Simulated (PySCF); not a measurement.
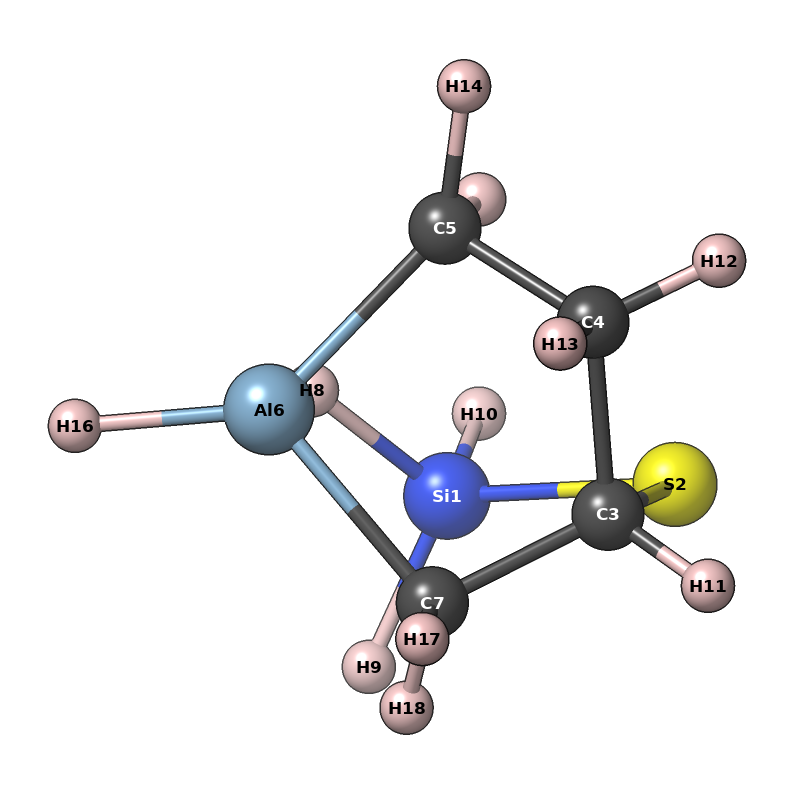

S2 lies behind C3. The molecule seen a little off the C3–S2 bond, C3 in front. Depth is shown by fading: the farther an atom, the more it takes the colour of the background. Geometry: a frame of a GFN2-xTB molecular-dynamics simulation, not a minimum.

### What is the torsion angle C4–C3–S2–Si1? The sign is positive where the front bond must turn clockwise to cover the back bond.

−96°, about perpendicular.

The PBE0/pcSseg-1 NMR shielding run behind this (18 atoms in its input) took 86 s (wall time) on one thread (processor not recorded).
